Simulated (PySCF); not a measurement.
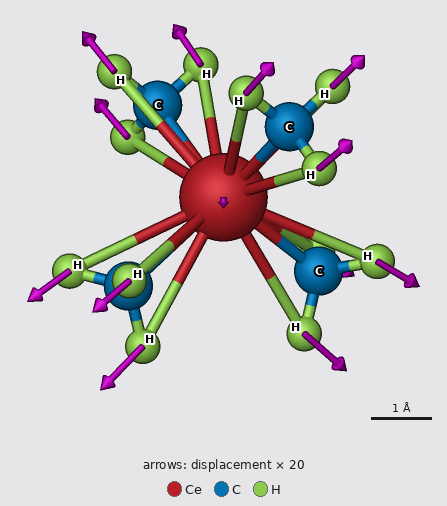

A relaxation of C4H12Ce. The starting structure is drawn; purple arrows show the displacements, magnified 20 times. The two geometries are superimposed by the best rigid fit.

The picture is a ball-and-stick view, seen at a tilt.

All numbers below come from PySCF, RKS TPSS, Ce lcecp-2-SVP with ECP46, C def2-SVP, H def2-SVP; non-relativistic Hamiltonian with scalar-relativistic core potentials; density fitting.

Input file:
```
mol = gto.M(atom='''
Ce    -0.00000    -0.00000     0.00000
C      1.38630     1.38630     1.38630
H      2.01560     2.01560     0.75690
H      0.75690     2.01560     2.01560
H      2.01560     0.75690     2.01560
C     -1.38630    -1.38630     1.38630
H     -2.01560    -2.01560     0.75690
H     -0.75690    -2.01560     2.01560
H     -2.01560    -0.75690     2.01560
C      1.38630    -1.38630    -1.38630
H      1.17650    -1.17650    -2.43510
H      2.43510    -1.17650    -1.17650
H      1.17650    -2.43510    -1.17650
C     -1.38630     1.38630    -1.38630
H     -1.17650     1.17650    -2.43510
H     -2.43510     1.17650    -1.17650
H     -1.17650     2.43510    -1.17650''',
    basis={'Ce': 'lcecp-2-SVP', 'C': 'def2-SVP', 'H': 'def2-SVP'},
    ecp={'Ce': 'lcecp-2-SVP'},
    charge=0, spin=0)
mf = dft.RKS(mol, xc='TPSS')
mf.grids.atom_grid = (50, 194)  # f atoms: at least (60, 302), unpruned
mf = mf.density_fit()  # Ce AutoAux, C def2-universal-JKFIT, H def2-universal-JKFIT
mf.conv_tol = 1e-08; mf.max_cycle = 55
mf.kernel(dm0)
# quasi-Newton relaxation in Cartesian coordinates to a largest gradient under 0.00045 Eh/bohr, steps kept in the point group
```

Run as
```bash
OMP_NUM_THREADS=4 python run.py
```

What happened in the run?

The energy falls by 3.03 kcal/mol in 7 geometry steps. The largest force component goes from 0.68 to 0.0054 eV/Å. The largest moves after the best rigid fit, 0.057 Å, are those of H3 and H7. Largest moves by element: H 0.057 Å, Ce 0.010 Å, C 0.004 Å. Among the contacts that change: Ce1–H3 2.949 → 3.007 Å, Ce1–H11 2.949 → 2.995 Å, Ce1–H12 2.949 → 2.992 Å, C10–H11 1.090 → 1.112 Å. Bond angles that change, for instance: Ce1–C14–H15 109.5° → 112.0°, H15–C14–H16 109.5° → 107.1°.

The PySCF run behind this (17 atoms in its input) took 66 s of wall time on 4 threads of Arm Neoverse V1. The host was shared with other jobs, which can slow a run.
